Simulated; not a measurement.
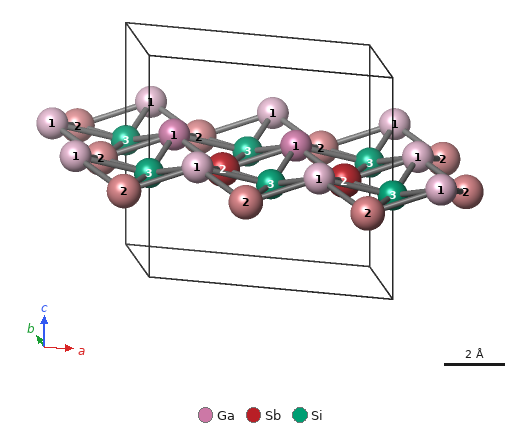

Figure 1. The structure as given in the input (ball-and-stick view of the 2 × 1 repeat of the cell, with the vacuum cut short, seen slightly off an axis; neighbours outside the cell are drawn fainter; atoms are numbered from 1 in the order of the input). Near neighbours in the crystal (not all of them lie inside the picture): Ga has 3 Sb at 2.61 Å and 3 Si at 2.61 Å; Sb has 3 Ga at 2.61 Å and 3 Si at 2.51 Å; Si has 3 Ga at 2.61 Å and 3 Sb at 2.51 Å.

Run report: GaSbSi, geometry relaxation (part 1 of 3)

GaSbSi (slab, 3 atoms in the cell), computed with DFT PBE+D3(BJ), scalar-relativistic, plane waves, PAW, PAW set soft_1, spin-polarised.

The input holds or restrains some coordinates. Figures and captions count atoms from 1; the log counts them from 0 in places.

## Input
```yaml
crystal:
  lattice:
    - [4.3491655765, 0.0, 0.0]
    - [-2.1745827882, 3.7664878745, 0.0]
    - [0.0, 0.0, 16.2051451955]
  atoms:
    - { symbol: Ga, position: [0.3333333333, 0.6666666667, 0.2903488453] }
    - { symbol: Sb, position: [0.6666666667, 0.3333333333, 0.2468351842] }
    - { symbol: Si, position: [1.0, 1.0, 0.2467613867], spin: 2.0 }
basis:
  ecutwfc: 420
kpoints:
  mp_grid: { grid: [6, 6, 1] }
hamiltonian:
  xc: pbe
  pseudopotentials: { kind: paw, paw: { folder: soft_1 } }
  dispersion: d3bj
scf:
  occupations: { method: gaussian, width: 0.05 }
output:
  forces: true
  eigenvalues: true
  populations: true
magnetization:
  spin_polarized: true
relax:
  adjacent_minimum: "off"
  f_tol: 0.025
  max_steps: 16
  constraints: [{ sites: [0, 1] }, { sites: [2], fix: xy }]
efield:
  axis: 3
  dipole_correction: true
  ramp_width: 0.04
```

Run on 1 thread of Arm Neoverse V2, 24 GiB of memory available, shared host.

Run as:
```bash
dft run input.yaml --threads 1 --pin off --max-ram 3072MiB --backend cpu --events-out ev --progress --plain --runs-dir out
```

## The program's output
```
Engine: dft, aarch64-unknown-linux-gnu
Pseudopotentials: kind: paw
Pseudopotential: Ga, paw, valence charge 13, recommended cutoff 420 eV (normal), [file]
Pseudopotential: Sb, paw, valence charge 15, recommended cutoff 420 eV (normal), [file]
Pseudopotential: Si, paw, valence charge 4, recommended cutoff 420 eV (normal), [file]
Functional definition: PBE
  parameter kappa = 0.804
  parameter beta = 0.06672455060314922
  exchange = pbe_x(kappa = kappa, mu = beta*pi^2/3)
  correlation = pbe_c(beta = beta)
Crystal: 3 atoms, lattice volume = 265.458 Å³
Basis set: ecut = 420 eV, 5209 PW (Γ), exchange–correlation on 60×60×240 points (8 copies of the dense FFT grid, shifted against one another)
Bands: 21, of which v1, the nominal top of the filled ones, is band 16 counted from 1 (15 counted from 0)
Symmetry: 6 space group operations
k-points: 7 of 36 (time reversal used)
Non-local potential: Ga, projectors of the file, l = 0: 2, l = 1: 2, l = 2: 3, l = 3: 1
Non-local potential: Sb, projectors of the file, l = 0: 2, l = 1: 2, l = 2: 2, l = 3: 1
Non-local potential: Si, projectors of the file, l = 0: 2, l = 1: 2, l = 2: 1
PAW form: soft (Blöchl's): semilocal exchange-correlation on the pseudo side does not see the compensation charge
PAW one-centre angular grid: Ga, 590 points (default); XC on 64 Gauss nodes
PAW one-centre angular grid: Sb, 590 points (default); XC on 64 Gauss nodes
PAW one-centre angular grid: Si, 110 points (default); XC on 64 Gauss nodes
Initial density: superposition of atomic densities (neutral atoms: chi_scale 0, normalization atom)
Starting moments: Σ|m| = 2 μB on 1 of 3 sites
Initial wavefunctions: pseudopotential atomic-orbital guess
Functional: x = pbe(κ = 0.804, μ = 0.2195149727645171), c = pbe(β = 0.06672455060314922)
SCF iter   1: F=—  HF=-10900.363098 eV  |F-HF|=—  |Δ(HF+E_count)|=         —  Δρ=1.45e-2 (↑8.41e-3 ↓1.45e-2)  dr2=1.30e0  dr2_m=2.24e-1  M=0.443 μB ∫|m|=0.572 μB  β_m=0.30  ethr=3.10e-3  p=0.000 e·Å  D=7.01e-7 V/Å  ΔV_dip=-0.00 eV  dr2_dipole=3.31e-3  V_vac-E_F(+/−)=5.59/5.59 eV  ⟨swp⟩=11.6  Hψ=1972  notcnv=0
efield: sawtooth ramp at fractional position 0.7486 (placed from the atoms, in the widest stretch of the axis that holds none; the zero of the levels goes with the place), width 0.0400; the density the first Hamiltonian is built on has a dipole p = 0.000 e·Å; the dipole correction subtracts the counter field D = 7.01e-7 V/Å, which shifts the + side's vacuum level by -0.00 eV against the − side's; the planar-averaged density in the ramp window peaks in size at 3.3e-6 e/Å³
preconditioner: auto → Resta (q_TF=auto, 1.918 Å⁻¹)  ε∞=1.7  [insulator: Δε(μ)=0.055 eV  Ē_g=12.904 eV  σ=0.050 eV  W_gap=0.56  n_scr=38 (ndim 8)  ℏωp=10.7 eV  f_vac=0.676  D(μ)=4.35/eV (n_scr^D=26)  ε∞_Penn≈1.7  vacuum switching on, ρ_ref=1.2e-2 e/Å³]
spin=Collinear: Resta preconditioning applied to the charge; magnetization (m = ρ↑ − ρ↓) channel mixes plain (no charge-response kernel on spin).
SCF iter   2: F=—  HF=-10900.269974 eV  |F-HF|=—  |Δ(HF+E_count)|=   9.31e-2  Δρ=9.51e-3 (↑6.91e-3 ↓9.51e-3)  dr2=3.85e-1  dr2_m=1.24e-1  M=0.346 μB ∫|m|=0.453 μB  β_m=0.30  ethr=3.10e-3  p=0.020 e·Å  D=1.38e-2 V/Å  ΔV_dip=-0.22 eV  dr2_dipole=8.11e-4  V_vac-E_F(+/−)=4.91/5.14 eV  ⟨swp⟩=2.3  Hψ=481  notcnv=0  defer=11  κ⁻¹=1.0e0(r=1)
SCF iter   3: F=—  HF=-10900.284528 eV  |F-HF|=—  |Δ(HF+E_count)|=   1.46e-2  Δρ=5.38e-3 (↑5.38e-3 ↓5.38e-3)  dr2=3.27e-2  dr2_m=6.30e-2  M=0.408 μB ∫|m|=0.438 μB  β_m=0.30  ethr=1.20e-3  p=0.006 e·Å  D=3.84e-3 V/Å  ΔV_dip=-0.06 eV  dr2_dipole=1.14e-3  V_vac-E_F(+/−)=4.32/4.39 eV  ⟨swp⟩=3.2  Hψ=488  notcnv=0  defer=11  κ⁻¹=1.3e-1(r=2)
SCF iter   4: F=—  HF=-10900.341497 eV  |F-HF|=—  |Δ(HF+E_count)|=   5.70e-2  Δρ=4.33e-3 (↑4.33e-3 ↓4.19e-3)  dr2=1.33e-2  dr2_m=4.08e-2  M=0.322 μB ∫|m|=0.356 μB  β_m=0.30  ethr=1.02e-4  p=0.016 e·Å  D=1.09e-2 V/Å  ΔV_dip=-0.18 eV  dr2_dipole=3.17e-5  V_vac-E_F(+/−)=4.13/4.31 eV  ⟨swp⟩=2.6  Hψ=563  notcnv=0  defer=11  κ⁻¹=6.7e-3(r=3)
SCF iter   5: F=—  HF=-10900.379786 eV  |F-HF|=—  |Δ(HF+E_count)|=   3.83e-2  Δρ=3.22e-3 (↑3.22e-3 ↓3.21e-3)  dr2=6.32e-4  dr2_m=2.51e-2  M=0.271 μB ∫|m|=0.302 μB  β_m=0.30  ethr=4.15e-5  p=0.023 e·Å  D=1.57e-2 V/Å  ΔV_dip=-0.25 eV  dr2_dipole=1.77e-5  V_vac-E_F(+/−)=3.87/4.13 eV  ⟨swp⟩=2.3  Hψ=504  notcnv=0  defer=11  κ⁻¹=1.1e-3(r=4)
SCF iter   6: F=—  HF=-10900.405430 eV  |F-HF|=—  |Δ(HF+E_count)|=   2.56e-2  Δρ=2.94e-3 (↑2.75e-3 ↓2.94e-3)  dr2=1.85e-3  dr2_m=1.96e-2  M=0.144 μB ∫|m|=0.215 μB  β_m=0.30  ethr=1.97e-6  p=0.022 e·Å  D=1.49e-2 V/Å  ΔV_dip=-0.24 eV  dr2_dipole=3.60e-5  V_vac-E_F(+/−)=3.91/4.15 eV  ⟨swp⟩=3.1  Hψ=541  notcnv=0  defer=11  κ⁻¹=4.2e-4(r=5)
SCF iter   7: F=—  HF=-10900.424003 eV  |F-HF|=—  |Δ(HF+E_count)|=   1.86e-2  Δρ=2.28e-3 (↑2.18e-3 ↓2.28e-3)  dr2=9.32e-4  dr2_m=1.21e-2  M=0.115 μB ∫|m|=0.181 μB  β_m=0.30  ethr=1.97e-6  p=0.023 e·Å  D=1.56e-2 V/Å  ΔV_dip=-0.25 eV  dr2_dipole=2.85e-5  V_vac-E_F(+/−)=3.88/4.13 eV  ⟨swp⟩=3.6  Hψ=546  notcnv=0  defer=11  κ⁻¹=2.0e-5(r=6)
SCF iter   8: F=—  HF=-10900.435406 eV  |F-HF|=—  |Δ(HF+E_count)|=   1.14e-2  Δρ=1.69e-3 (↑1.68e-3 ↓1.69e-3)  dr2=1.28e-4  dr2_m=6.90e-3  M=0.111 μB ∫|m|=0.162 μB  β_m=0.43  ethr=1.97e-6  p=0.024 e·Å  D=1.66e-2 V/Å  ΔV_dip=-0.27 eV  dr2_dipole=2.63e-6  V_vac-E_F(+/−)=3.86/4.13 eV  ⟨swp⟩=3.1  Hψ=587  notcnv=0  defer=11
Mixer restart at iter 8: flushing history
spin-set hold released at iteration 8 (site moments contracting): the magnetisation degrees of freedom join the quasi-Newton model from the next iteration; the mixer history was flushed
SCF iter   9: F=—  HF=-10900.444682 eV  |F-HF|=—  |Δ(HF+E_count)|=   9.28e-3  Δρ=1.12e-3 (↑1.09e-3 ↓1.12e-3)  dr2=4.83e-5  dr2_m=2.95e-3  M=0.111 μB ∫|m|=0.143 μB  β_m=0.59  ethr=4.00e-7  p=0.025 e·Å  D=1.70e-2 V/Å  ΔV_dip=-0.28 eV  dr2_dipole=7.81e-7  V_vac-E_F(+/−)=3.87/4.15 eV  ⟨swp⟩=3.0  Hψ=525  notcnv=0  defer=11  κ⁻¹=1.0e0(r=1)
density mixer auto → broyden: gapped, with many states about μ (density of states about μ 0.76 of a free-electron gas's, 38 screened modes)
SCF iter  10: F=—  HF=-10900.452322 eV  |F-HF|=—  |Δ(HF+E_count)|=   7.64e-3  Δρ=2.59e-4 (↑2.21e-4 ↓2.59e-4)  dr2=4.79e-5  dr2_m=1.30e-4  M=0.081 μB ∫|m|=0.089 μB  β_m=1.20  ethr=1.51e-7  p=0.026 e·Å  D=1.75e-2 V/Å  ΔV_dip=-0.28 eV  dr2_dipole=1.14e-7  V_vac-E_F(+/−)=3.89/4.17 eV  ⟨swp⟩=4.0  Hψ=725  notcnv=0  defer=11  κ⁻¹=1.6e-2(r=2)
SCF iter  11: F=—  HF=-10900.452786 eV  |F-HF|=—  |Δ(HF+E_count)|=   4.64e-4  Δρ=7.19e-5 (↑6.20e-5 ↓7.19e-5)  dr2=1.11e-5  dr2_m=7.99e-6  M=0.054 μB ∫|m|=0.054 μB  β_m=1.20  ethr=4.88e-8  p=0.026 e·Å  D=1.75e-2 V/Å  ΔV_dip=-0.28 eV  dr2_dipole=1.67e-8  V_vac-E_F(+/−)=3.89/4.17 eV  ⟨swp⟩=12.3  Hψ=1976  notcnv=0  κ⁻¹=5.0e-3(r=3)
SCF iter  12: F=—  HF=-10900.452786 eV  |F-HF|=—  |Δ(HF+E_count)|=   5.96e-7  Δρ=4.07e-5 (↑4.07e-5 ↓3.14e-5)  dr2=2.57e-6  dr2_m=2.49e-6  M=0.041 μB ∫|m|=0.042 μB  β_m=1.20  ethr=3.46e-8  p=0.026 e·Å  D=1.76e-2 V/Å  ΔV_dip=-0.28 eV  dr2_dipole=3.40e-8  V_vac-E_F(+/−)=3.89/4.18 eV  ⟨swp⟩=8.0  Hψ=1377  notcnv=0  κ⁻¹=1.3e-3(r=4)
SCF iter  13: F=—  HF=-10900.452783 eV  |F-HF|=—  |Δ(HF+E_count)|=   2.57e-6  Δρ=2.62e-5 (↑2.62e-5 ↓2.16e-5)  dr2=4.83e-7  dr2_m=1.24e-6  M=0.035 μB ∫|m|=0.035 μB  β_m=1.20  ethr=8.02e-9  p=0.026 e·Å  D=1.75e-2 V/Å  ΔV_dip=-0.28 eV  dr2_dipole=1.30e-11  V_vac-E_F(+/−)=3.89/4.18 eV  ⟨swp⟩=5.8  Hψ=1163  notcnv=0  κ⁻¹=1.5e-4(r=5)
SCF iter  14: F=—  HF=-10900.452785 eV  |F-HF|=—  |Δ(HF+E_count)|=   2.21e-6  Δρ=1.42e-5 (↑1.40e-5 ↓1.42e-5)  dr2=3.15e-8  dr2_m=4.79e-7  M=0.027 μB ∫|m|=0.027 μB  β_m=1.20  ethr=1.51e-9  p=0.026 e·Å  D=1.76e-2 V/Å  ΔV_dip=-0.28 eV  dr2_dipole=2.94e-9  V_vac-E_F(+/−)=3.89/4.18 eV  ⟨swp⟩=6.0  Hψ=1142  notcnv=0  κ⁻¹=3.6e-5(r=6)
SCF iter  15: F=—  HF=-10900.452787 eV  |F-HF|=—  |Δ(HF+E_count)|=   1.59e-6  Δρ=1.14e-5 (↑1.12e-5 ↓1.14e-5)  dr2=5.67e-9  dr2_m=3.09e-7  M=0.024 μB ∫|m|=0.024 μB  β_m=1.20  ethr=9.84e-11  p=0.026 e·Å  D=1.75e-2 V/Å  ΔV_dip=-0.28 eV  dr2_dipole=1.06e-10  V_vac-E_F(+/−)=3.89/4.18 eV  ⟨swp⟩=5.0  Hψ=1005  notcnv=0  κ⁻¹=5.2e-6(r=7)
SCF iter  16: F=—  HF=-10900.452788 eV  |F-HF|=—  |Δ(HF+E_count)|=   1.61e-6  Δρ=8.61e-6 (↑8.61e-6 ↓8.39e-6)  dr2=6.20e-9  dr2_m=1.74e-7  M=0.020 μB ∫|m|=0.020 μB  β_m=1.20  ethr=1.77e-11  p=0.026 e·Å  D=1.75e-2 V/Å  ΔV_dip=-0.28 eV  dr2_dipole=2.19e-10  V_vac-E_F(+/−)=3.89/4.18 eV  ⟨swp⟩=5.3  Hψ=1022  notcnv=0  κ⁻¹=1.1e-6(r=8)
SCF iter  17: F=—  HF=-10900.452790 eV  |F-HF|=—  |Δ(HF+E_count)|=   1.28e-6  Δρ=6.17e-6 (↑6.17e-6 ↓5.95e-6)  dr2=6.97e-9  dr2_m=8.75e-8  M=0.015 μB ∫|m|=0.015 μB  β_m=1.20  ethr=1.77e-11  p=0.026 e·Å  D=1.75e-2 V/Å  ΔV_dip=-0.28 eV  dr2_dipole=7.04e-11  V_vac-E_F(+/−)=3.89/4.18 eV  ⟨swp⟩=5.3  Hψ=988  notcnv=0  κ⁻¹=3.5e-7(r=8)
SCF iter  18: F=-10900.452791 eV  HF=-10900.452791 eV  |F-HF|=4.07e-8  |Δ(HF+E_count)|=   1.84e-6  Δρ=8.05e-7 (↑8.05e-7 ↓7.50e-7)  dr2=2.80e-9  dr2_m=7.42e-10  M=0.003 μB ∫|m|=0.003 μB  ethr=1.77e-11  p=0.026 e·Å  D=1.75e-2 V/Å  ΔV_dip=-0.28 eV  dr2_dipole=1.62e-11  V_vac-E_F(+/−)=3.89/4.18 eV  ⟨swp⟩=6.6  Hψ=1216  notcnv=0
WARN: the starting moments were not kept: the SCF closed with an absolute magnetisation of 3.2e-3 μB, where they sum to 2 μB in size (1 site). That is at most 0.1 of that sum. Measured as dr2_m measures the in/out step, that magnetisation stands 7.3e-7 eV from none, at or under the dr2_threshold of 1.6e-5 eV: it is no larger than a step whose dr2_m would equal this threshold. The system may hold no moment; this SCF shows only that its start led to no more than that. To try another start: raise the starting moments (crystal.atoms[].spin, magnetization.per_species, magnetization.initial_magnetization, or on a non-collinear deck that types none of these the spinor_matrix: blocks that start its atoms; where the total moment is fixed, keep their sum and leave initial_magnetization as it is; typed ones take the place of any that the run laid by itself, positive ones on a crystal's lanthanoids without a Hubbard term where scf.initial_density.shell_occupations: [] is typed) or, if the notice of its spin-set hold's release reads "site moments contracting" or "site moments show no strong build", lengthen the hold (scf.mixing.spin_hold: { on: { confirm: 4 } }). Each may lead to a state that holds a moment. A second SCF, from the converged charge density, with the starting moments and any scf.initial_density.shell_occupations laid on it anew, would have followed, and was not run: the deck does not ask for one (magnetization.retry_lost_moments is false, the default). To let it run, set magnetization.retry_lost_moments: true and run the deck again, where that key's refused combinations let it; where memory then withholds it, that run's warning says so.
SCF 1 converged in 18 iterations: F = -10900.452791 eV  dr2 = 2.80e-9
  greatest PAW one-centre occupation: 0.996 electrons in one spin orbital (limit 2), on the Sb atom at site 1 (counted from 0), in its partial waves of l = 2
relax step   1: F+E_penalty+E_count = -10900.45279146 eV  Δ(F+E_penalty+E_count) = +0.000e0 eV  max|allowed force component| = 9.621e-2 eV/Å  Δτ_max = 0.0000 Å  (18 SCF iters, dr2 threshold 1.56e-5 eV, accepted)
Initial density: handed on by an earlier stage of this run
Starting moments: Σ|m| = 2 μB on 1 of 3 sites; this step starts from the density that it was given
Initial wavefunctions: those handed on with the density
iter 1 solved again at ethr=3.23e-6 eV; its pass at ethr=3.10e-3 eV (dr2=1.03e-3 eV) is discarded
```
